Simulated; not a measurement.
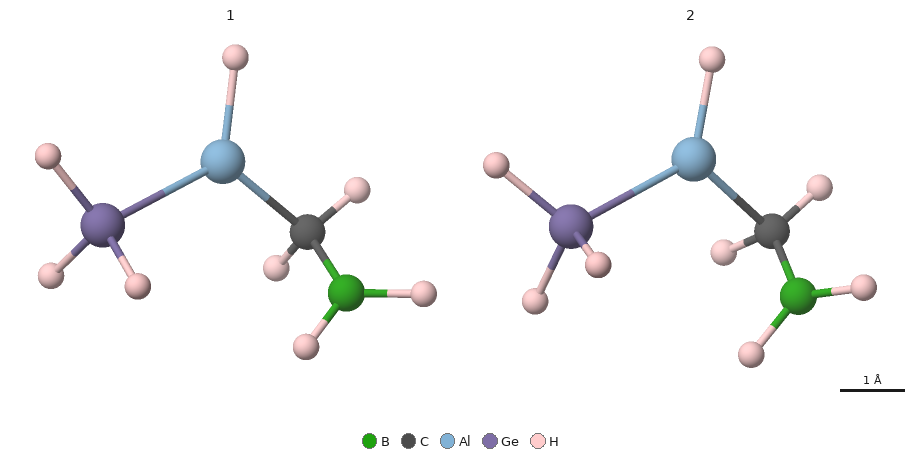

Two geometries of CH₈AlBGe (coarse preliminary run), drawn at one scale. One is the start of a relaxation, the other its converged end. A ball-and-stick model, seen at a tilt.

The calculation used RKS PBE-D4/def2-SVP. Settings: force threshold 0.03 eV/Å; at most 200 steps.

Which geometry has the lower energy?

Answer. Structure 2 is the relaxed one. The start comes from a force field. After 18 accepted moves (19 points after the start) the energy has fallen by 36.2 kJ/mol. Largest force component: 1.6 eV/Å at the start, 0.022 eV/Å at the end. The line search rejected the trial step at point 16 of the run, counted from 0. The forces were under the threshold at step 11 (counted from 0), but the run went on from there. The atom that moves furthest after the best rigid fit is an H atom (0.61 Å). By element the largest moves are H 0.61 Å, Al 0.20 Å, B 0.18 Å, Ge 0.13 Å, C 0.12 Å. Among the contacts that change: Ge–H 1.500 → 1.557 Å, Al–H 1.657 → 1.601 Å, C–H 1.072 → 1.116 Å, B–C 1.562 → 1.519 Å. Among the angles between lasting bonds that change: Al–C–H 108.5° → 96.5°, B–C–H 110.1° → 120.1°, H–Ge–H 114.2° → 106.7°. Among other motions, groups turn about Al–Ge by about 25°.

Time and hardware: the run behind this (12 atoms in its input) took 29 s of wall time on 4 threads of Arm Neoverse V1. Launch command: `dft run in.yaml --threads 4 --pin off --events-out ev --progress --plain --max-ram 10444MiB`. The host was shared, and the program was a development build.
